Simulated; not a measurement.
**MgO2: geometry relaxation (part 1 of 2)**

MgO2 (I4/mcm, 6 atoms in the cell), computed with DFT PBE, scalar-relativistic, plane waves, PAW, no spin polarisation.

The structure was built on a prototype by a generator; it need not be a known phase. Figures and captions count atoms from 1; the log counts them from 0 in places.

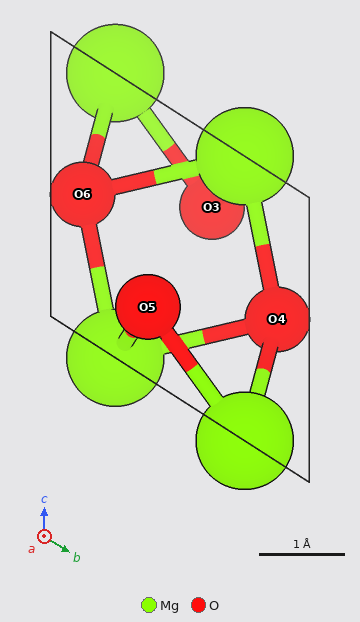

**Figure 1.** The starting structure (ball-and-stick view of the cell of the calculation, along the a axis; atoms are numbered from 1 in the order of the input). Near neighbours in the crystal (not all of them lie inside the picture): Mg has 8 O at 1.99 Å; O has 4 Mg at 1.99 Å and 1 O at 1.41 Å.

### Input file
```yaml
crystal:
  lattice:
    - [-2.0093401352, 2.0093401352, 2.3807203008]
    - [2.0093401352, -2.0093401352, 2.3807203008]
    - [2.0093401352, 2.0093401352, -2.3807203008]
  atoms:
    - { symbol: Mg, position: [0.25, 0.25, 0.0] }
    - { symbol: Mg, position: [0.75, 0.75, 0.0] }
    - { symbol: O, position: [0.1239132436, 0.6239132436, 0.7478264872] }
    - { symbol: O, position: [0.6239132436, 0.8760867564, 0.5] }
    - { symbol: O, position: [0.8760867564, 0.3760867564, 0.2521735128] }
    - { symbol: O, position: [0.3760867564, 0.1239132436, 0.5] }
basis:
  ecutwfc: 420
kpoints:
  mp_grid: { grid: [8, 8, 8] }
hamiltonian:
  xc: pbe
scf:
  occupations: { method: fixed }
output:
  forces: true
  stress: true
  eigenvalues: true
  write_density: true
  write_potential: true
  elf: true
  volumetric_format: npy
relax:
  adjacent_minimum: "off"
  f_tol: 0.002
  max_steps: 60
  cell: { stress_tol: 0.04675, p_target: 93.5 }
```

Run on 2 threads of Arm Neoverse V1, 24 GiB of memory available, shared host.

Launch command:
```bash
dft run input.yaml --threads 2 --pin off --max-ram 5120MiB --backend cpu --events-out ev --progress --plain --runs-dir out
```

### What the program printed
```
Engine: dft, aarch64-unknown-linux-gnu
Pseudopotentials: kind: paw
Pseudopotential: Mg, paw, valence charge 10, recommended cutoff 420 eV (normal), Mg.paw
Pseudopotential: O, paw, valence charge 6, recommended cutoff 420 eV (normal), O.paw
Functional definition: PBE
  parameter kappa = 0.804
  parameter beta = 0.06672455060314922
  exchange = pbe_x(kappa = kappa, mu = beta*pi^2/3)
  correlation = pbe_c(beta = beta)
Crystal: 6 atoms, lattice volume = 38.448 Å³
Basis set: ecut = 420 eV, 739 PW (Γ), exchange–correlation on 50×50×50 points (8 copies of the dense FFT grid, shifted against one another)
Bands: 28, of which v1, the nominal top of the filled ones, is band 22 counted from 1 (21 counted from 0)
Symmetry: 16 space group operations
Space group: I4/mcm (ITA 140), of the structure as read, at distance tolerance 3.4e-5 Å
k-points: 59 of 512
Non-local potential: Mg, projectors of the file, l = 0: 3, l = 1: 2, l = 2: 1
Non-local potential: O, projectors of the file, l = 0: 2, l = 1: 2, l = 2: 1
PAW form: soft (Blöchl's): semilocal exchange-correlation on the pseudo side does not see the compensation charge
PAW one-centre angular grid: Mg, 110 points (default); XC on 64 Gauss nodes
PAW one-centre angular grid: O, 110 points (default); XC on 64 Gauss nodes
Initial density: superposition of atomic densities (neutral atoms: chi_scale 0, normalization atom), corrected by the library's trained network
Initial wavefunctions: pseudopotential atomic-orbital guess
Functional: x = pbe(κ = 0.804, μ = 0.2195149727645171), c = pbe(β = 0.06672455060314922)
SCF iter   1: F=—  HF=-6112.886378 eV  |F-HF|=—  |Δ(HF+E_count)|=         —  Δρ=9.75e-3  dr2=2.25e-2  ethr=1.77e-3  ⟨swp⟩=4.8  Hψ=6402  notcnv=0  defer=235
preconditioner: auto → none  [insulator: Δε(μ)=3.781 eV  Ē_g=19.115 eV  n_scr=14 (ndim 8)  ℏωp=31.7 eV  f_vac=0.000  ε∞_Penn≈3.7]
SCF iter   2: F=—  HF=-6112.882589 eV  |F-HF|=—  |Δ(HF+E_count)|=   3.79e-3  Δρ=3.16e-3  dr2=1.61e-3  ethr=5.11e-5  ⟨swp⟩=2.4  Hψ=3186  notcnv=0  defer=236
SCF iter   3: F=—  HF=-6112.883181 eV  |F-HF|=—  |Δ(HF+E_count)|=   5.92e-4  Δρ=1.47e-3  dr2=3.33e-4  ethr=3.65e-6  ⟨swp⟩=2.2  Hψ=2362  notcnv=0  defer=236
SCF iter   4: F=—  HF=-6112.883464 eV  |F-HF|=—  |Δ(HF+E_count)|=   2.83e-4  Δρ=1.23e-4  dr2=1.88e-6  ethr=7.58e-7  ⟨swp⟩=2.2  Hψ=2474  notcnv=0  defer=236
SCF iter   5: F=—  HF=-6112.883488 eV  |F-HF|=—  |Δ(HF+E_count)|=   2.46e-5  Δρ=3.19e-5  dr2=1.00e-7  ethr=4.27e-9  ⟨swp⟩=2.0  Hψ=2754  notcnv=0  defer=100
SCF iter   6: F=-6112.883488 eV  HF=-6112.883488 eV  |F-HF|=5.64e-11  |Δ(HF+E_count)|=   1.47e-7  Δρ=1.61e-6  dr2=4.18e-10  ethr=2.27e-10  ⟨swp⟩=11.0  Hψ=12337  notcnv=0
SCF 1 converged in 6 iterations: F = -6112.883488 eV  dr2 = 4.18e-10
  greatest PAW one-centre occupation: 1.000 electrons in one spin orbital (limit 2), on the Mg atom at site 1 (counted from 0), in its partial waves of l = 1
relax step   1: F+E_penalty+E_count = -6112.88348833 eV  Δ(F+E_penalty+E_count) = +0.000e0 eV  max|allowed force component| = 4.191e-3 eV/Å  Δτ_max = 0.0000 Å  P = +93.500 GPa  Ω = 38.448 Å³  (6 SCF iters, dr2 threshold 1.00e-7 eV, accepted)
Initial density: handed on by an earlier stage of this run
Initial wavefunctions: those handed on with the density
iter 1 solved again at ethr=1.40e-9 eV; its pass at ethr=3.10e-3 eV (dr2=6.18e-7 eV) is discarded
SCF iter   1: F=—  HF=-6112.883412 eV  |F-HF|=—  |Δ(HF+E_count)|=         —  Δρ=7.28e-5  dr2=6.51e-7  ethr=1.40e-9  ⟨swp⟩=2.5  Hψ=7389  notcnv=0  defer=88
preconditioner: auto → none  [insulator: Δε(μ)=3.796 eV  Ē_g=19.148 eV  n_scr=14 (ndim 8)  ℏωp=31.7 eV  f_vac=0.000  ε∞_Penn≈3.7]
SCF iter   2: F=-6112.883433 eV  HF=-6112.883433 eV  |F-HF|=2.17e-8  |Δ(HF+E_count)|=   2.18e-5  Δρ=2.88e-5  dr2=6.13e-8  ethr=4.62e-10  ⟨swp⟩=9.3  Hψ=12051  notcnv=0
SCF 2 converged in 2 iterations: F = -6112.883433 eV  dr2 = 6.13e-8
relax step   2: F+E_penalty+E_count = -6112.88343345 eV  Δ(F+E_penalty+E_count) = +5.488e-5 eV  max|allowed force component| = 1.575e-3 eV/Å  Δτ_max = 0.0000 Å  P = +93.472 GPa  Ω = 38.448 Å³  energy of the carried Pulay correction = +9.629e-7 eV  (2 SCF iters, dr2 threshold 2.03e-7 eV, accepted)
Crystal: 6 atoms, lattice volume = 38.446 Å³
iter 1 solved again at ethr=3.81e-10 eV; its pass at ethr=3.10e-3 eV (dr2=1.68e-7 eV) is discarded
SCF iter   1: F=—  HF=-6112.882246 eV  |F-HF|=—  |Δ(HF+E_count)|=         —  Δρ=5.15e-5  dr2=1.99e-7  ethr=3.81e-10  ⟨swp⟩=2.0  Hψ=6953  notcnv=0  defer=3
SCF iter   2: F=—  HF=-6112.882268 eV  |F-HF|=—  |Δ(HF+E_count)|=   2.20e-5  Δρ=2.47e-5  dr2=4.04e-8  ethr=3.81e-10  ⟨swp⟩=2.0  Hψ=2078  notcnv=0  defer=3
SCF iter   3: F=-6112.882268 eV  HF=-6112.882268 eV  |F-HF|=3.10e-9  |Δ(HF+E_count)|=   2.85e-8  Δρ=5.00e-6  dr2=4.86e-9  ethr=6.65e-11  ⟨swp⟩=9.2  Hψ=10485  notcnv=0
SCF 3 converged in 3 iterations: F = -6112.882268 eV  dr2 = 4.86e-9
relax step   3: F+E_penalty+E_count = -6112.88226833 eV  Δ(F+E_penalty+E_count) = +1.165e-3 eV  max|allowed force component| = 3.973e-4 eV/Å  Δτ_max = 0.0000 Å  P = +93.487 GPa  Ω = 38.446 Å³  energy of the carried Pulay correction = +1.636e-5 eV  (3 SCF iters, dr2 threshold 2.92e-8 eV, accepted)
Initial wavefunctions: pseudopotential atomic-orbital guess (no wavefunctions were taken with the density)
iter 1 solved again at ethr=4.67e-8 eV; its pass at ethr=3.10e-3 eV (dr2=2.06e-5 eV) is discarded
SCF iter   1: F=—  HF=-6112.882171 eV  |F-HF|=—  |Δ(HF+E_count)|=         —  Δρ=8.46e-6  dr2=8.51e-9  ethr=4.67e-8  ⟨swp⟩=3.1  Hψ=10990  notcnv=0  defer=236
preconditioner: auto → none  [insulator: Δε(μ)=3.796 eV  Ē_g=19.149 eV  n_scr=14 (ndim 8)  ℏωp=31.7 eV  f_vac=0.000  ε∞_Penn≈3.7]
SCF iter   2: F=—  HF=-6112.882195 eV  |F-HF|=—  |Δ(HF+E_count)|=   2.39e-5  Δρ=3.36e-6  dr2=8.14e-10  ethr=1.93e-11  ⟨swp⟩=2.8  Hψ=3165  notcnv=0  defer=230
SCF iter   3: F=—  HF=-6112.882195 eV  |F-HF|=—  |Δ(HF+E_count)|=  9.59e-10  Δρ=1.76e-6  dr2=1.46e-10  ethr=1.85e-12  ⟨swp⟩=2.3  Hψ=2388  notcnv=0  defer=230
SCF iter   4: F=-6112.882195 eV  HF=-6112.882195 eV  |F-HF|=1.73e-11  |Δ(HF+E_count)|=  4.81e-10  Δρ=3.33e-7  dr2=5.79e-12  ethr=1.00e-12  ⟨swp⟩=10.8  Hψ=9666  notcnv=0
SCF 4 converged in 4 iterations: F = -6112.882195 eV  dr2 = 5.79e-12
relax step   4: F+E_penalty+E_count = -6112.88219488 eV  Δ(F+E_penalty+E_count) = +7.345e-5 eV  max|allowed force component| = 3.575e-4 eV/Å  Δτ_max = 0.0000 Å  P = +93.484 GPa  Ω = 38.446 Å³  stress off target by 2.43e-1 GPa  SCF on the basis re-selected at this cell (its energy is not comparable with the rows above)  (4 SCF iters)
basis re-selected at this cell: Δ(F+E_penalty+E_count) = +7.345e-5 eV, ΔP = -0.002 GPa vs the last step (what re-selecting the basis moved, of the pressure what is left beyond the Pulay correction that the steps carried, after the strain that the cell walked since its last selection, with what the two solves' SCF thresholds leave and, on support functions, any second-order correction that the steps lacked; it is no measure of the basis error at this ecutwfc). This SCF's stress stands 2.43e-1 GPa from its target on what of the cell is left free (relax.cell.stress_tol is 4.68e-2 GPa) and its largest allowed force component is 3.57e-4 eV/Å (relax.f_tol is 2.00e-3 eV/Å): not within both, so this SCF does not close the relaxation
iter 1 solved again at ethr=1.75e-9 eV; its pass at ethr=3.10e-3 eV (dr2=7.70e-7 eV) is discarded
SCF iter   1: F=—  HF=-6112.883037 eV  |F-HF|=—  |Δ(HF+E_count)|=         —  Δρ=9.94e-5  dr2=8.95e-7  ethr=1.75e-9  ⟨swp⟩=3.5  Hψ=8092  notcnv=0  defer=90
SCF iter   2: F=-6112.883059 eV  HF=-6112.883059 eV  |F-HF|=5.07e-8  |Δ(HF+E_count)|=   2.20e-5  Δρ=4.35e-5  dr2=1.21e-7  ethr=3.35e-10  ⟨swp⟩=9.9  Hψ=12145  notcnv=0
SCF 5 converged in 2 iterations: F = -6112.883059 eV  dr2 = 1.21e-7
relax step   5: F+E_penalty+E_count = -6112.88305864 eV  Δ(F+E_penalty+E_count) = -8.638e-4 eV  max|allowed force component| = 1.793e-3 eV/Å  Δτ_max = 0.0001 Å  P = +93.501 GPa  Ω = 38.448 Å³  energy of the carried Pulay correction = -4.801e-5 eV  (2 SCF iters, dr2 threshold 1.48e-7 eV, accepted)
iter 1 solved again at ethr=4.84e-8 eV; its pass at ethr=3.10e-3 eV (dr2=2.13e-5 eV) is discarded
SCF iter   1: F=—  HF=-6112.883111 eV  |F-HF|=—  |Δ(HF+E_count)|=         —  Δρ=4.50e-5  dr2=1.30e-7  ethr=4.84e-8  ⟨swp⟩=3.1  Hψ=10973  notcnv=0  defer=236
SCF iter   2: F=—  HF=-6112.883133 eV  |F-HF|=—  |Δ(HF+E_count)|=   2.20e-5  Δρ=2.15e-5  dr2=2.82e-8  ethr=2.95e-10  ⟨swp⟩=2.0  Hψ=2580  notcnv=0  defer=230
SCF iter   3: F=—  HF=-6112.883133 eV  |F-HF|=—  |Δ(HF+E_count)|=   1.94e-8  Δρ=2.27e-6  dr2=1.09e-9  ethr=6.41e-11  ⟨swp⟩=2.6  Hψ=2704  notcnv=0  defer=230
SCF iter   4: F=-6112.883133 eV  HF=-6112.883133 eV  |F-HF|=1.82e-12  |Δ(HF+E_count)|=  2.26e-10  Δρ=6.20e-7  dr2=5.05e-11  ethr=1.00e-12  ⟨swp⟩=9.9  Hψ=11159  notcnv=0
SCF 6 converged in 4 iterations: F = -6112.883133 eV  dr2 = 5.05e-11
relax step   6: F+E_penalty+E_count = -6112.88313307 eV  Δ(F+E_penalty+E_count) = -7.443e-5 eV  max|allowed force component| = 1.821e-3 eV/Å  Δτ_max = 0.0000 Å  P = +93.502 GPa  Ω = 38.448 Å³  stress off target by 4.46e-3 GPa  SCF on the basis re-selected at this cell (its energy is not comparable with the rows above)  (4 SCF iters)
```

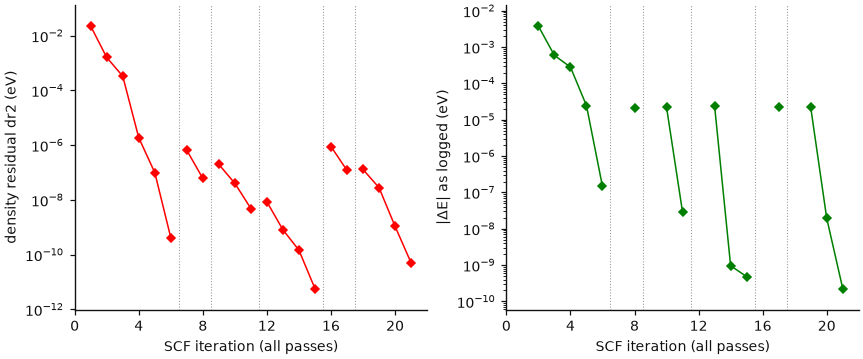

**Figure 2.** Convergence of the self-consistent field: density residual dr2 and size of the energy change against the SCF iteration. The dotted lines part the SCF passes of the relaxation: geometry steps, rejected trials and re-solves on a re-selected basis. The 6 passes take 2 to 6 iterations each, 21 in all.

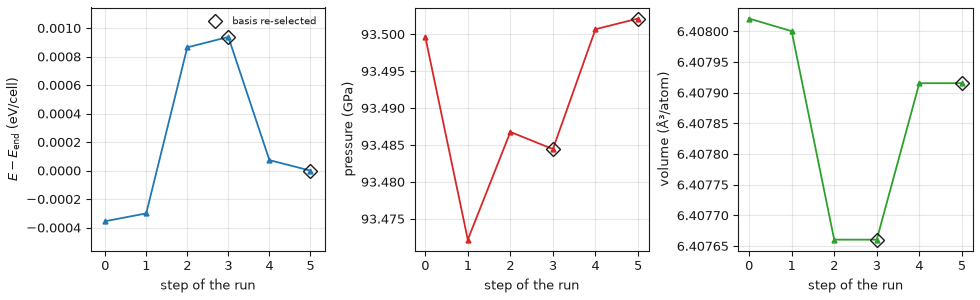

**Figure 3.** Progress of the relaxation, step by step (the first geometry is step 0 here and step 1 in the log). The atoms keep their places (all moves are under 0.005 Å). The cell stays as it was. The space group stays I4/mcm (No. 140). The energy rises by 0.4 meV per cell of the calculation in 3 geometry steps. With the target pressure of 93.5 GPa, the enthalpy E + pV changes by +0.1 meV per cell of the calculation. The largest force component goes from 0.0042 to 0.0018 eV/Å. The pressure goes from 93.50 to 93.50 GPa. The basis was re-selected once at an unchanged geometry, which shifts the energy a little without any move. The energy change given includes the shifts at the re-selections in mid-walk, which come without any move. A last SCF at the same geometry on a re-selected plane-wave basis shifts the energy by −0.1 meV per cell of the calculation. (Atoms are counted from 1 in the order of the input.)

Timing: the PBE cell relaxation behind this (6 atoms in its input) took 10 s of wall time on 2 threads of Arm Neoverse V1. The machine was shared, and the program was a development build.
